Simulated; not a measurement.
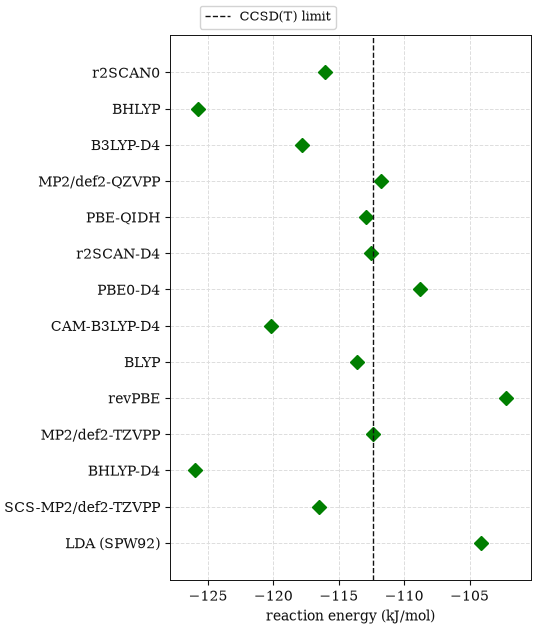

Electronic reaction energy of CH₅B₂FO (BCB(O)F) + SiH₄O (O[SiH3]) → BSiH₄O₂F (OB(F)O[SiH3]) + CH₅B (BC) (SMILES in brackets) at several levels (functionals in def2-TZVPP unless a basis is named), isolated molecules at PBE0-D4 triple-zeta geometries, minima by their frequencies, no zero-point or thermal terms. The line is frozen-core CCSD(T) at the basis limit (MP2 extrapolated from triple and quadruple zeta, plus CCSD(T) less MP2 in a smaller set). PBE-QIDH holds a correlation term that converges slowly with the basis, so part of the distance to the limit is basis error. No dispersion term is added to r2SCAN0, BHLYP, PBE-QIDH, BLYP and revPBE. The distance of MP2/def2-QZVPP, MP2/def2-TZVPP and SCS-MP2/def2-TZVPP to the limit includes basis error.

What do zero-point energy and temperature add?

Zero-point change −0.9 kJ/mol; at 298.15 K and 1 bar the CCSD(T) limit plus thermal terms gives an enthalpy of reaction of −112.8 and a free energy of −111.8 kJ/mol (harmonic PBE0-D4 modes, ideal gas).

Give the values.

| level | kJ/mol | less CCSD(T) limit |
| --- | --- | --- |
| r2SCAN0 | −116.1 | −3.7 |
| BHLYP | −125.7 | −13.3 |
| B3LYP-D4 | −117.8 | −5.4 |
| MP2/def2-QZVPP | −111.8 | 0.6 |
| PBE-QIDH | −112.9 | −0.5 |
| r2SCAN-D4 | −112.5 | −0.1 |
| PBE0-D4 | −108.8 | 3.6 |
| CAM-B3LYP-D4 | −120.2 | −7.8 |
| BLYP | −113.6 | −1.2 |
| revPBE | −102.2 | 10.2 |
| MP2/def2-TZVPP | −112.4 | 0.0 |
| BHLYP-D4 | −126.0 | −13.6 |
| SCS-MP2/def2-TZVPP | −116.5 | −4.1 |
| LDA (SPW92) | −104.1 | 8.3 |
| CCSD(T) limit | −112.4 | 0.0 |

Caveats: one conformer of each flexible molecule.
